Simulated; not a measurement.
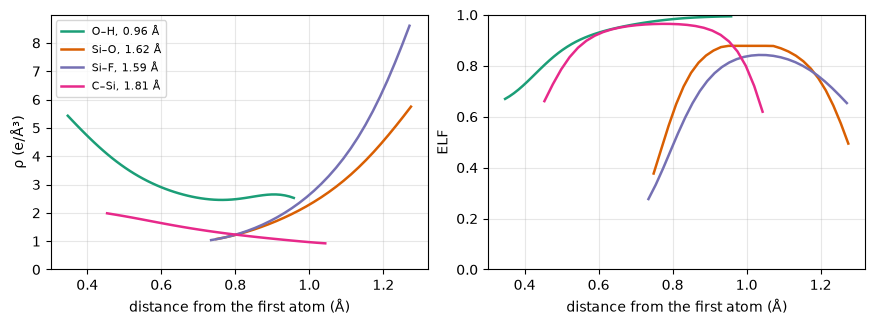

CH3F2OSi (SMILES [CH2][Si](O)(F)F) (doublet). Electron density and ELF along straight lines between neighbouring atoms. The curves leave out the atomic cores.

Geometry: PBE0-D4/def2-TZVP.

All numbers below come from UKS PBE0-D4/def2-TZVPP.

```xyz
8

C    -0.8728    1.0663   -0.1561
Si    0.3395   -0.2815   -0.2239
O     0.3970   -1.0025    1.2242
F    -0.0209   -1.3346   -1.3572
F     1.7777    0.2481   -0.6414
H    -1.4316    1.2895    0.7454
H    -1.0859    1.7003   -1.0096
H     0.9891   -1.7427    1.3629
```

**What can be read from the curves?**

O–H (0.96 Å): ρ at the midpoint is about 3.8 e/Å³; the ELF climbs to about 1 towards the hydrogen, as it does in any bond to H (an ordinary covalent bond to hydrogen).
Si–O (1.62 Å): ρ is about 1.3 e/Å³ halfway; the ELF peaks at about 0.90 between the atoms; a short, strongly polar bond.
Si–F (1.59 Å): ρ at the midpoint is about 1.2 e/Å³; the ELF peaks at about 0.85 in the valence shell of F, 0.6 Å from its nucleus, and is about 0.45 at the midpoint.
C–Si (1.81 Å): ρ is about 1.1 e/Å³ halfway; the ELF peaks at about 0.95 between the atoms: localised, covalent bonding.

Cost: the PBE0-D4/def2-TZVPP single point behind this (8 atoms in its input) needed 3.2 s on 4 threads of Arm Neoverse V2. Launch command: `dft run in.yaml --threads 4 --pin off --events-out ev --progress --plain --max-ram 10444MiB`. The host was shared with other jobs. The program was a development build.
